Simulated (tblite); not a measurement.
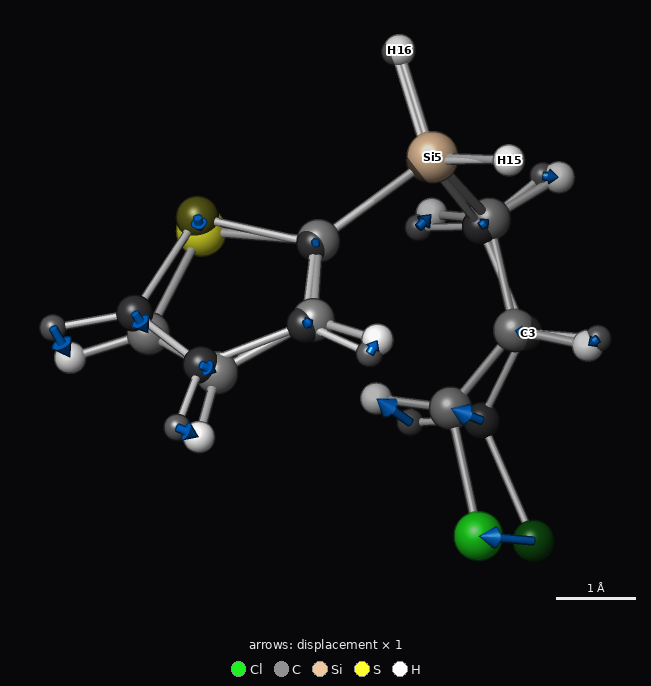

A relaxation of C₇H₉ClSSi. The starting structure is drawn faded, the final one solid; blue arrows show the displacements, at their true length. The two geometries are superimposed by the best rigid fit.

Style: ball-and-stick. Shown at a tilt.

Computed with GFN2-xTB geometry optimisation, gas phase in tblite 0.8.0. 

Describe the change and its energy.

The energy falls by 15.1 kJ/mol in 116 geometry steps. The largest move after the best rigid fit is that of the Cl atom, 0.81 Å. By element the largest moves are Cl 0.81 Å, H 0.62 Å, C 0.49 Å, S 0.25 Å, Si 0.07 Å. Among the contacts that change: C–Si 1.892 → 1.922 Å, C–C 1.350 → 1.323 Å, C–C 1.383 → 1.358 Å, C–Cl 1.699 → 1.724 Å. Bond angles that change, for instance: C–C–Si 115.0° → 109.2°, Si–C–S 116.3° → 120.7°, Si–C–C 132.8° → 129.0°. Cost: 1.7 s on 1 thread of Intel(R) Xeon(R) CPU @ 2.60GHz, on a shared host.
